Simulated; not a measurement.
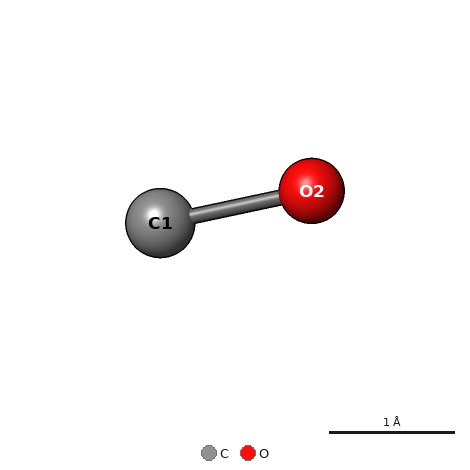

Simulated data, not a measurement (program: the program).

The atoms are numbered. Geometry: a fixed input geometry, not necessarily a minimum.

Which atoms are bonded, and how long are the bonds?

```tsv
bond	length (Å)
C1–O2	1.297
```
